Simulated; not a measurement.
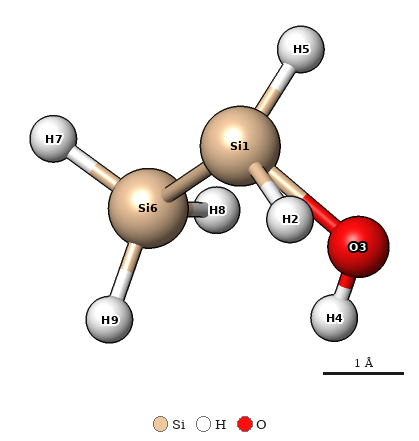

**Figure 1.** The starting structure (ball-and-stick view, seen at a tilt; atoms are numbered from 1 in the order of the input). Bond lengths as drawn: H–O 0.97 Å, H–Si 1.50 to 1.61 Å, O–Si 1.96 Å and Si–Si 2.36 Å.

**Si₂H₆O: molecular dynamics (part 1 of 5)**

The run: molecular dynamics of Si₂H₆O. Method and program: RKS r2SCANh-D4/cc-pVDZ.

It belongs to a series of runs on one base structure; here: dynamics from the highest image of the converged band. Figures and captions count atoms from 1; the log counts them from 0 in places.

### Output
```
Engine: dft, x86_64-unknown-linux-gnu
Functional definition: r2SCANh
  parameter a = 0.1
  parameter k0 = 0.174
  parameter k1 = 0.065
  parameter a1 = 4.9479
  exchange = (1 - a)*r2scan_x(k0 = k0, k1 = k1, a1 = a1) + a*exact_x
  correlation = r2scan_c
870 factors; integrals over basis functions are off by at most 4.8e-4 eV
mean field evaluation 1: about -17890.9336 eV, gradient 4.5e1 eV
mean field evaluation 2: about -17865.8831 eV, gradient 1.1e2 eV
mean field evaluation 4: about -17894.5641 eV, gradient 6.2e0 eV
mean field evaluation 8: about -17894.7070 eV, gradient 5.9e-2 eV
mean field -17894.70702003 eV, -657.6183535182 hartree, gradient 3.3e-5 eV, S^2 0.000000; 0 other end points of the search recorded, 0 dependent functions left out
the calculation of the forces begins
reference -17894.70702960 eV, -657.6183538699 hartree; 21, 21 occupied and 59, 59 virtual orbitals, 870 factors
md step     0: t =     0.00 fs  T =   300.0 K  F+E_penalty+E_count = -17894.74735476 eV  E_kin = 0.271446 eV  conserved = -17894.47590876 eV  (24 SCF iters)
these checks for a lower state are left out or cut short: starts, cluster_reference, orbital_swaps, neighbouring_geometries, increment
870 factors; integrals over basis functions are off by at most 4.9e-4 eV
mean field evaluation 16: about -17894.7037 eV, gradient 8.6e-1 eV
mean field -17894.70416049 eV, -657.6182484318 hartree, gradient 3.2e-5 eV, S^2 0.000000; 0 other end points of the search recorded, 0 dependent functions left out
the calculation of the forces begins
reference -17894.70417004 eV, -657.6182487828 hartree; 21, 21 occupied and 59, 59 virtual orbitals, 870 factors
md step     1: t =     0.50 fs  T =   296.9 K  F+E_penalty+E_count = -17894.74448559 eV  E_kin = 0.268599 eV  conserved = -17894.47588632 eV  (24 SCF iters)
[... from here on the SCF iterations and repeated set-up lines of each step are left out, up to the last step ...]
md step     2: t =     1.00 fs  T =   287.8 K  F+E_penalty+E_count = -17894.73620252 eV  E_kin = 0.260428 eV  conserved = -17894.47577498 eV  (25 SCF iters)
md step     3: t =     1.50 fs  T =   274.9 K  F+E_penalty+E_count = -17894.72434836 eV  E_kin = 0.248743 eV  conserved = -17894.47560558 eV  (25 SCF iters)
md step     4: t =     2.00 fs  T =   261.1 K  F+E_penalty+E_count = -17894.71166732 eV  E_kin = 0.236241 eV  conserved = -17894.47542647 eV  (24 SCF iters)
md step     5: t =     2.50 fs  T =   249.5 K  F+E_penalty+E_count = -17894.70106445 eV  E_kin = 0.225784 eV  conserved = -17894.47528012 eV  (24 SCF iters)
md step     6: t =     3.00 fs  T =   242.9 K  F+E_penalty+E_count = -17894.69493679 eV  E_kin = 0.219748 eV  conserved = -17894.47518878 eV  (24 SCF iters)
md step     7: t =     3.50 fs  T =   242.8 K  F+E_penalty+E_count = -17894.69482945 eV  E_kin = 0.219679 eV  conserved = -17894.47515020 eV  (24 SCF iters)
md step     8: t =     4.00 fs  T =   250.1 K  F+E_penalty+E_count = -17894.70146617 eV  E_kin = 0.226317 eV  conserved = -17894.47514887 eV  (25 SCF iters)
md step     9: t =     4.50 fs  T =   265.0 K  F+E_penalty+E_count = -17894.71498976 eV  E_kin = 0.239819 eV  conserved = -17894.47517050 eV  (24 SCF iters)
md step    10: t =     5.00 fs  T =   287.3 K  F+E_penalty+E_count = -17894.73519537 eV  E_kin = 0.259985 eV  conserved = -17894.47521079 eV  (24 SCF iters)
md step    11: t =     5.50 fs  T =   316.5 K  F+E_penalty+E_count = -17894.76161980 eV  E_kin = 0.286343 eV  conserved = -17894.47527631 eV  (24 SCF iters)
md step    12: t =     6.00 fs  T =   351.5 K  F+E_penalty+E_count = -17894.79346288 eV  E_kin = 0.318079 eV  conserved = -17894.47538361 eV  (24 SCF iters)
md step    13: t =     6.50 fs  T =   391.0 K  F+E_penalty+E_count = -17894.82937852 eV  E_kin = 0.353828 eV  conserved = -17894.47555086 eV  (24 SCF iters)
md step    14: t =     7.00 fs  T =   432.6 K  F+E_penalty+E_count = -17894.86724170 eV  E_kin = 0.391454 eV  conserved = -17894.47578742 eV  (24 SCF iters)
md step    15: t =     7.50 fs  T =   473.0 K  F+E_penalty+E_count = -17894.90407056 eV  E_kin = 0.428000 eV  conserved = -17894.47607088 eV  (24 SCF iters)
md step    16: t =     8.00 fs  T =   508.5 K  F+E_penalty+E_count = -17894.93643971 eV  E_kin = 0.460125 eV  conserved = -17894.47631506 eV  (24 SCF iters)
md step    17: t =     8.50 fs  T =   536.5 K  F+E_penalty+E_count = -17894.96179271 eV  E_kin = 0.485430 eV  conserved = -17894.47636306 eV  (24 SCF iters)
md step    18: t =     9.00 fs  T =   557.7 K  F+E_penalty+E_count = -17894.98065786 eV  E_kin = 0.504597 eV  conserved = -17894.47606091 eV  (24 SCF iters)
md step    19: t =     9.50 fs  T =   578.2 K  F+E_penalty+E_count = -17894.99859043 eV  E_kin = 0.523153 eV  conserved = -17894.47543753 eV  (25 SCF iters)
md step    20: t =    10.00 fs  T =   608.4 K  F+E_penalty+E_count = -17895.02531920 eV  E_kin = 0.550468 eV  conserved = -17894.47485074 eV  (24 SCF iters)
md step    21: t =    10.50 fs  T =   657.1 K  F+E_penalty+E_count = -17895.06937143 eV  E_kin = 0.594557 eV  conserved = -17894.47481398 eV  (24 SCF iters)
md step    22: t =    11.00 fs  T =   724.4 K  F+E_penalty+E_count = -17895.13094153 eV  E_kin = 0.655431 eV  conserved = -17894.47551039 eV  (24 SCF iters)
md step    23: t =    11.50 fs  T =   799.1 K  F+E_penalty+E_count = -17895.19963449 eV  E_kin = 0.723081 eV  conserved = -17894.47655366 eV  (24 SCF iters)
md step    24: t =    12.00 fs  T =   865.1 K  F+E_penalty+E_count = -17895.26013542 eV  E_kin = 0.782796 eV  conserved = -17894.47733908 eV  (24 SCF iters)
md step    25: t =    12.50 fs  T =   910.0 K  F+E_penalty+E_count = -17895.30096451 eV  E_kin = 0.823428 eV  conserved = -17894.47753632 eV  (24 SCF iters, 3 dispersion substeps)
md step    26: t =    13.00 fs  T =   930.8 K  F+E_penalty+E_count = -17895.31945413 eV  E_kin = 0.842247 eV  conserved = -17894.47720682 eV  (24 SCF iters, 3 dispersion substeps)
md step    27: t =    13.50 fs  T =   933.3 K  F+E_penalty+E_count = -17895.32105925 eV  E_kin = 0.844454 eV  conserved = -17894.47660552 eV  (24 SCF iters, 3 dispersion substeps)
md step    28: t =    14.00 fs  T =   927.9 K  F+E_penalty+E_count = -17895.31558809 eV  E_kin = 0.839605 eV  conserved = -17894.47598265 eV  (25 SCF iters, 3 dispersion substeps)
md step    29: t =    14.50 fs  T =   925.9 K  F+E_penalty+E_count = -17895.31329037 eV  E_kin = 0.837785 eV  conserved = -17894.47550545 eV  (25 SCF iters, 3 dispersion substeps)
md step    30: t =    15.00 fs  T =   935.9 K  F+E_penalty+E_count = -17895.32209861 eV  E_kin = 0.846832 eV  conserved = -17894.47526636 eV  (25 SCF iters, 3 dispersion substeps)
md step    31: t =    15.50 fs  T =   962.3 K  F+E_penalty+E_count = -17895.34602205 eV  E_kin = 0.870710 eV  conserved = -17894.47531208 eV  (24 SCF iters, 3 dispersion substeps)
md step    32: t =    16.00 fs  T =  1004.3 K  F+E_penalty+E_count = -17895.38432184 eV  E_kin = 0.908667 eV  conserved = -17894.47565506 eV  (25 SCF iters, 3 dispersion substeps)
md step    33: t =    16.50 fs  T =  1055.5 K  F+E_penalty+E_count = -17895.43132653 eV  E_kin = 0.955074 eV  conserved = -17894.47625217 eV  (24 SCF iters, 3 dispersion substeps)
md step    34: t =    17.00 fs  T =  1105.5 K  F+E_penalty+E_count = -17895.47720209 eV  E_kin = 1.000244 eV  conserved = -17894.47695774 eV  (24 SCF iters, 3 dispersion substeps)
md step    35: t =    17.50 fs  T =  1141.5 K  F+E_penalty+E_count = -17895.51036463 eV  E_kin = 1.032885 eV  conserved = -17894.47747957 eV  (24 SCF iters, 3 dispersion substeps)
md step    36: t =    18.00 fs  T =  1154.5 K  F+E_penalty+E_count = -17895.52204044 eV  E_kin = 1.044602 eV  conserved = -17894.47743890 eV  (24 SCF iters, 3 dispersion substeps)
md step    37: t =    18.50 fs  T =  1144.1 K  F+E_penalty+E_count = -17895.51185854 eV  E_kin = 1.035210 eV  conserved = -17894.47664856 eV  (24 SCF iters, 3 dispersion substeps)
md step    38: t =    19.00 fs  T =  1121.6 K  F+E_penalty+E_count = -17895.49035450 eV  E_kin = 1.014869 eV  conserved = -17894.47548526 eV  (24 SCF iters, 3 dispersion substeps)
md step    39: t =    19.50 fs  T =  1103.6 K  F+E_penalty+E_count = -17895.47341967 eV  E_kin = 0.998596 eV  conserved = -17894.47482399 eV  (24 SCF iters, 3 dispersion substeps)
md step    40: t =    20.00 fs  T =  1099.6 K  F+E_penalty+E_count = -17895.47015779 eV  E_kin = 0.994921 eV  conserved = -17894.47523701 eV  (24 SCF iters, 3 dispersion substeps)
md step    41: t =    20.50 fs  T =  1103.8 K  F+E_penalty+E_count = -17895.47505402 eV  E_kin = 0.998700 eV  conserved = -17894.47635442 eV  (23 SCF iters, 3 dispersion substeps)
md step    42: t =    21.00 fs  T =  1100.3 K  F+E_penalty+E_count = -17895.47287733 eV  E_kin = 0.995568 eV  conserved = -17894.47730894 eV  (23 SCF iters, 3 dispersion substeps)
md step    43: t =    21.50 fs  T =  1075.4 K  F+E_penalty+E_count = -17895.45062387 eV  E_kin = 0.973045 eV  conserved = -17894.47757925 eV  (24 SCF iters, 3 dispersion substeps)
md step    44: t =    22.00 fs  T =  1025.5 K  F+E_penalty+E_count = -17895.40512028 eV  E_kin = 0.927907 eV  conserved = -17894.47721296 eV  (24 SCF iters, 3 dispersion substeps)
md step    45: t =    22.50 fs  T =   957.3 K  F+E_penalty+E_count = -17895.34268470 eV  E_kin = 0.866162 eV  conserved = -17894.47652251 eV  (24 SCF iters, 3 dispersion substeps)
md step    46: t =    23.00 fs  T =   882.9 K  F+E_penalty+E_count = -17895.27464922 eV  E_kin = 0.798847 eV  conserved = -17894.47580177 eV  (24 SCF iters, 3 dispersion substeps)
md step    47: t =    23.50 fs  T =   815.2 K  F+E_penalty+E_count = -17895.21283299 eV  E_kin = 0.737592 eV  conserved = -17894.47524098 eV  (25 SCF iters, 3 dispersion substeps)
md step    48: t =    24.00 fs  T =   764.2 K  F+E_penalty+E_count = -17895.16644631 eV  E_kin = 0.691498 eV  conserved = -17894.47494865 eV  (25 SCF iters, 3 dispersion substeps)
md step    49: t =    24.50 fs  T =   735.3 K  F+E_penalty+E_count = -17895.14026073 eV  E_kin = 0.665273 eV  conserved = -17894.47498765 eV  (24 SCF iters, 3 dispersion substeps)
md step    50: t =    25.00 fs  T =   727.5 K  F+E_penalty+E_count = -17895.13359526 eV  E_kin = 0.658214 eV  conserved = -17894.47538175 eV  (24 SCF iters, 3 dispersion substeps)
md step    51: t =    25.50 fs  T =   733.8 K  F+E_penalty+E_count = -17895.14005804 eV  E_kin = 0.663974 eV  conserved = -17894.47608405 eV  (25 SCF iters, 3 dispersion substeps)
md step    52: t =    26.00 fs  T =   742.3 K  F+E_penalty+E_count = -17895.14855080 eV  E_kin = 0.671643 eV  conserved = -17894.47690756 eV  (24 SCF iters, 3 dispersion substeps)
md step    53: t =    26.50 fs  T =   739.4 K  F+E_penalty+E_count = -17895.14652119 eV  E_kin = 0.669055 eV  conserved = -17894.47746574 eV  (24 SCF iters, 3 dispersion substeps)
md step    54: t =    27.00 fs  T =   717.1 K  F+E_penalty+E_count = -17895.12610025 eV  E_kin = 0.648835 eV  conserved = -17894.47726484 eV  (24 SCF iters, 3 dispersion substeps)
md step    55: t =    27.50 fs  T =   679.9 K  F+E_penalty+E_count = -17895.09130472 eV  E_kin = 0.615194 eV  conserved = -17894.47611120 eV  (24 SCF iters, 3 dispersion substeps)
md step    56: t =    28.00 fs  T =   647.0 K  F+E_penalty+E_count = -17895.06007732 eV  E_kin = 0.585442 eV  conserved = -17894.47463580 eV  (24 SCF iters, 3 dispersion substeps)
md step    57: t =    28.50 fs  T =   641.2 K  F+E_penalty+E_count = -17895.05428070 eV  E_kin = 0.580198 eV  conserved = -17894.47408236 eV  (24 SCF iters, 3 dispersion substeps)
md step    58: t =    29.00 fs  T =   670.5 K  F+E_penalty+E_count = -17895.08170470 eV  E_kin = 0.606653 eV  conserved = -17894.47505188 eV  (24 SCF iters, 3 dispersion substeps)
md step    59: t =    29.50 fs  T =   719.4 K  F+E_penalty+E_count = -17895.12765773 eV  E_kin = 0.650902 eV  conserved = -17894.47675563 eV  (25 SCF iters, 3 dispersion substeps)
md step    60: t =    30.00 fs  T =   760.6 K  F+E_penalty+E_count = -17895.16612113 eV  E_kin = 0.688176 eV  conserved = -17894.47794517 eV  (24 SCF iters, 3 dispersion substeps)
md step    61: t =    30.50 fs  T =   773.5 K  F+E_penalty+E_count = -17895.17800539 eV  E_kin = 0.699916 eV  conserved = -17894.47808903 eV  (25 SCF iters, 3 dispersion substeps)
md step    62: t =    31.00 fs  T =   754.2 K  F+E_penalty+E_count = -17895.15983577 eV  E_kin = 0.682396 eV  conserved = -17894.47744027 eV  (24 SCF iters, 3 dispersion substeps)
md step    63: t =    31.50 fs  T =   712.1 K  F+E_penalty+E_count = -17895.12077685 eV  E_kin = 0.644282 eV  conserved = -17894.47649475 eV  (24 SCF iters, 3 dispersion substeps)
md step    64: t =    32.00 fs  T =   662.7 K  F+E_penalty+E_count = -17895.07529690 eV  E_kin = 0.599668 eV  conserved = -17894.47562905 eV  (24 SCF iters, 3 dispersion substeps)
md step    65: t =    32.50 fs  T =   621.2 K  F+E_penalty+E_count = -17895.03708835 eV  E_kin = 0.562043 eV  conserved = -17894.47504564 eV  (25 SCF iters, 3 dispersion substeps)
md step    66: t =    33.00 fs  T =   597.6 K  F+E_penalty+E_count = -17895.01552903 eV  E_kin = 0.540691 eV  conserved = -17894.47483834 eV  (25 SCF iters, 3 dispersion substeps)
md step    67: t =    33.50 fs  T =   595.6 K  F+E_penalty+E_count = -17895.01395495 eV  E_kin = 0.538910 eV  conserved = -17894.47504523 eV  (24 SCF iters, 3 dispersion substeps)
md step    68: t =    34.00 fs  T =   611.6 K  F+E_penalty+E_count = -17895.02902639 eV  E_kin = 0.553381 eV  conserved = -17894.47564547 eV  (25 SCF iters, 3 dispersion substeps)
md step    69: t =    34.50 fs  T =   635.2 K  F+E_penalty+E_count = -17895.05125440 eV  E_kin = 0.574759 eV  conserved = -17894.47649541 eV  (24 SCF iters, 3 dispersion substeps)
md step    70: t =    35.00 fs  T =   652.4 K  F+E_penalty+E_count = -17895.06758263 eV  E_kin = 0.590335 eV  conserved = -17894.47724720 eV  (24 SCF iters, 3 dispersion substeps)
md step    71: t =    35.50 fs  T =   651.7 K  F+E_penalty+E_count = -17895.06704118 eV  E_kin = 0.589666 eV  conserved = -17894.47737530 eV  (23 SCF iters, 3 dispersion substeps)
md step    72: t =    36.00 fs  T =   632.3 K  F+E_penalty+E_count = -17895.04860265 eV  E_kin = 0.572085 eV  conserved = -17894.47651782 eV  (23 SCF iters, 3 dispersion substeps)
md step    73: t =    36.50 fs  T =   608.7 K  F+E_penalty+E_count = -17895.02584290 eV  E_kin = 0.550777 eV  conserved = -17894.47506592 eV  (23 SCF iters, 3 dispersion substeps)
md step    74: t =    37.00 fs  T =   603.6 K  F+E_penalty+E_count = -17895.02037136 eV  E_kin = 0.546162 eV  conserved = -17894.47420892 eV  (23 SCF iters, 3 dispersion substeps)
md step    75: t =    37.50 fs  T =   629.7 K  F+E_penalty+E_count = -17895.04453895 eV  E_kin = 0.569736 eV  conserved = -17894.47480333 eV  (23 SCF iters, 3 dispersion substeps)
md step    76: t =    38.00 fs  T =   677.6 K  F+E_penalty+E_count = -17895.08945441 eV  E_kin = 0.613107 eV  conserved = -17894.47634732 eV  (23 SCF iters, 3 dispersion substeps)
md step    77: t =    38.50 fs  T =   723.2 K  F+E_penalty+E_count = -17895.13198774 eV  E_kin = 0.654349 eV  conserved = -17894.47763830 eV  (24 SCF iters, 3 dispersion substeps)
md step    78: t =    39.00 fs  T =   745.0 K  F+E_penalty+E_count = -17895.15207630 eV  E_kin = 0.674049 eV  conserved = -17894.47802694 eV  (23 SCF iters, 3 dispersion substeps)
md step    79: t =    39.50 fs  T =   735.3 K  F+E_penalty+E_count = -17895.14296517 eV  E_kin = 0.665325 eV  conserved = -17894.47763994 eV  (24 SCF iters, 3 dispersion substeps)
md step    80: t =    40.00 fs  T =   699.9 K  F+E_penalty+E_count = -17895.11015210 eV  E_kin = 0.633267 eV  conserved = -17894.47688554 eV  (24 SCF iters, 3 dispersion substeps)
md step    81: t =    40.50 fs  T =   651.4 K  F+E_penalty+E_count = -17895.06545119 eV  E_kin = 0.589355 eV  conserved = -17894.47609610 eV  (24 SCF iters, 3 dispersion substeps)
md step    82: t =    41.00 fs  T =   603.6 K  F+E_penalty+E_count = -17895.02165323 eV  E_kin = 0.546185 eV  conserved = -17894.47546813 eV  (24 SCF iters, 3 dispersion substeps)
md step    83: t =    41.50 fs  T =   568.1 K  F+E_penalty+E_count = -17894.98912127 eV  E_kin = 0.514006 eV  conserved = -17894.47511501 eV  (25 SCF iters, 3 dispersion substeps)
md step    84: t =    42.00 fs  T =   551.1 K  F+E_penalty+E_count = -17894.97377752 eV  E_kin = 0.498674 eV  conserved = -17894.47510367 eV  (24 SCF iters, 3 dispersion substeps)
md step    85: t =    42.50 fs  T =   553.2 K  F+E_penalty+E_count = -17894.97597481 eV  E_kin = 0.500520 eV  conserved = -17894.47545437 eV  (24 SCF iters, 3 dispersion substeps)
md step    86: t =    43.00 fs  T =   568.2 K  F+E_penalty+E_count = -17894.99026799 eV  E_kin = 0.514163 eV  conserved = -17894.47610497 eV  (23 SCF iters, 3 dispersion substeps)
md step    87: t =    43.50 fs  T =   585.5 K  F+E_penalty+E_count = -17895.00661138 eV  E_kin = 0.529758 eV  conserved = -17894.47685344 eV  (24 SCF iters, 3 dispersion substeps)
md step    88: t =    44.00 fs  T =   592.9 K  F+E_penalty+E_count = -17895.01376159 eV  E_kin = 0.536432 eV  conserved = -17894.47732934 eV  (23 SCF iters, 3 dispersion substeps)
md step    89: t =    44.50 fs  T =   583.5 K  F+E_penalty+E_count = -17895.00507290 eV  E_kin = 0.527960 eV  conserved = -17894.47711266 eV  (23 SCF iters, 3 dispersion substeps)
md step    90: t =    45.00 fs  T =   562.0 K  F+E_penalty+E_count = -17894.98456182 eV  E_kin = 0.508464 eV  conserved = -17894.47609771 eV  (23 SCF iters, 3 dispersion substeps)
md step    91: t =    45.50 fs  T =   544.8 K  F+E_penalty+E_count = -17894.96782434 eV  E_kin = 0.492959 eV  conserved = -17894.47486576 eV  (23 SCF iters, 3 dispersion substeps)
md step    92: t =    46.00 fs  T =   551.1 K  F+E_penalty+E_count = -17894.97302901 eV  E_kin = 0.498609 eV  conserved = -17894.47442028 eV  (23 SCF iters, 3 dispersion substeps)
md step    93: t =    46.50 fs  T =   587.2 K  F+E_penalty+E_count = -17895.00648970 eV  E_kin = 0.531289 eV  conserved = -17894.47520065 eV  (23 SCF iters, 3 dispersion substeps)
md step    94: t =    47.00 fs  T =   640.9 K  F+E_penalty+E_count = -17895.05652793 eV  E_kin = 0.579937 eV  conserved = -17894.47659060 eV  (23 SCF iters, 3 dispersion substeps)
md step    95: t =    47.50 fs  T =   690.3 K  F+E_penalty+E_count = -17895.10219019 eV  E_kin = 0.624553 eV  conserved = -17894.47763696 eV  (23 SCF iters, 3 dispersion substeps)
md step    96: t =    48.00 fs  T =   717.5 K  F+E_penalty+E_count = -17895.12714388 eV  E_kin = 0.649242 eV  conserved = -17894.47790177 eV  (23 SCF iters, 3 dispersion substeps)
md step    97: t =    48.50 fs  T =   717.5 K  F+E_penalty+E_count = -17895.12668875 eV  E_kin = 0.649169 eV  conserved = -17894.47751983 eV  (23 SCF iters, 3 dispersion substeps)
md step    98: t =    49.00 fs  T =   695.7 K  F+E_penalty+E_count = -17895.10629555 eV  E_kin = 0.629469 eV  conserved = -17894.47682639 eV  (23 SCF iters, 3 dispersion substeps)
md step    99: t =    49.50 fs  T =   663.7 K  F+E_penalty+E_count = -17895.07667344 eV  E_kin = 0.600570 eV  conserved = -17894.47610371 eV  (23 SCF iters, 3 dispersion substeps)
md step   100: t =    50.00 fs  T =   634.1 K  F+E_penalty+E_count = -17895.04926030 eV  E_kin = 0.573726 eV  conserved = -17894.47553424 eV  (23 SCF iters, 3 dispersion substeps)
md step   101: t =    50.50 fs  T =   616.6 K  F+E_penalty+E_count = -17895.03314352 eV  E_kin = 0.557914 eV  conserved = -17894.47522933 eV  (23 SCF iters, 3 dispersion substeps)
md step   102: t =    51.00 fs  T =   616.6 K  F+E_penalty+E_count = -17895.03312598 eV  E_kin = 0.557870 eV  conserved = -17894.47525598 eV  (26 SCF iters, 3 dispersion substeps)
md step   103: t =    51.50 fs  T =   633.2 K  F+E_penalty+E_count = -17895.04859050 eV  E_kin = 0.572953 eV  conserved = -17894.47563726 eV  (24 SCF iters, 3 dispersion substeps)
md step   104: t =    52.00 fs  T =   659.7 K  F+E_penalty+E_count = -17895.07318521 eV  E_kin = 0.596865 eV  conserved = -17894.47631985 eV  (24 SCF iters, 3 dispersion substeps)
md step   105: t =    52.50 fs  T =   683.8 K  F+E_penalty+E_count = -17895.09583308 eV  E_kin = 0.618721 eV  conserved = -17894.47711250 eV  (24 SCF iters, 3 dispersion substeps)
md step   106: t =    53.00 fs  T =   692.2 K  F+E_penalty+E_count = -17895.10393501 eV  E_kin = 0.626293 eV  conserved = -17894.47764236 eV  (24 SCF iters, 3 dispersion substeps)
md step   107: t =    53.50 fs  T =   676.1 K  F+E_penalty+E_count = -17895.08919340 eV  E_kin = 0.611729 eV  conserved = -17894.47746416 eV  (24 SCF iters, 3 dispersion substeps)
md step   108: t =    54.00 fs  T =   638.4 K  F+E_penalty+E_count = -17895.05410458 eV  E_kin = 0.577663 eV  conserved = -17894.47644152 eV  (24 SCF iters, 3 dispersion substeps)
md step   109: t =    54.50 fs  T =   595.0 K  F+E_penalty+E_count = -17895.01348745 eV  E_kin = 0.538335 eV  conserved = -17894.47515229 eV  (24 SCF iters, 3 dispersion substeps)
md step   110: t =    55.00 fs  T =   565.1 K  F+E_penalty+E_count = -17894.98587243 eV  E_kin = 0.511277 eV  conserved = -17894.47459498 eV  (24 SCF iters, 3 dispersion substeps)
```

Run time: the r2SCANh-D4/cc-pVDZ dynamics run behind this (9 atoms in its input) took 4 min on 2 threads of Intel Xeon 6975P-C (Granite Rapids), with a peak memory of 0.19 GiB. Command: `dft run input.yaml --threads 2 --pin off --max-ram 3072MiB --backend cpu --events-out ev --progress --plain --runs-dir out`. The host was shared, so the time is rough. The program was a development build.
